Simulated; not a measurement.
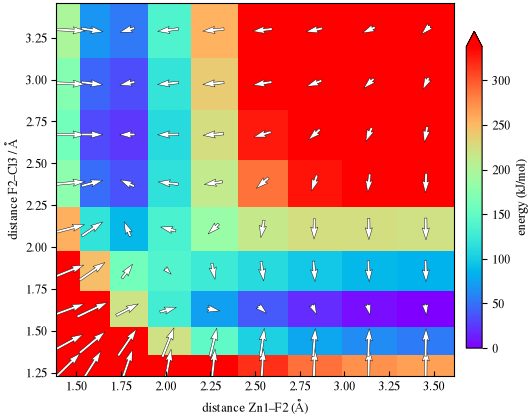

Energy landscape of the system Zn + FCl. First axis: distance Zn1–F2. Second axis: distance F2–Cl3. Nothing is relaxed (the angle Zn1–F2–Cl3 is fixed at 90 degrees). Grid: 9 × 9 points. Points are written as (first, second). Energies are in kJ/mol, from the lowest grid point. Energies and slopes of some neighbouring points disagree (a jump in structure or state, or too coarse a mesh). The reference is spin-restricted, so regions where a bond is pulled apart into radicals lie too high. Theory: RHF/def2-TZVPD.

The picture shows one coloured cell a grid point, arrows along the force (downhill), their lengths compressed, one colour for all values above the top of the scale. 

Summarise what can be read from the map.

The lowest grid point is at (3.456 Å, 1.626 Å). It lies in a valley that leaves the map towards separated partners. Some other grid points that lie below all their computed neighbours, which need not make them true minima: (1.786 Å, 2.672 Å) (24 kJ/mol higher). The highest grid point, (1.456 Å, 1.296 Å), lies 1158 kJ/mol above the lowest.

Grid values (kJ/mol):

```tsv
distance F2–Cl3 ↓, distance Zn1–F2 →	1.456	1.590	1.786	2.015	2.268	2.542	2.832	3.137	3.456
3.296	197	67	54	137	254	368	462	530	574
2.977	173	45	34	120	238	351	438	495	529
2.672	160	33	24	110	225	327	397	438	460
2.382	177	49	37	116	213	287	329	349	358
2.108	256	118	88	134	186	215	223	223	221
1.855	419	247	161	138	125	110	97	88	83
1.626	622	387	220	128	74	39	18	6	0
1.430	851	566	348	222	148	103	77	63	55
1.296	1158	847	601	455	369	318	289	273	264
```

Time for the 81 points that were run: 9.1 min on 1 thread of Intel(R) Xeon(R) Platinum 8488C (Sapphire Rapids), on a shared host.
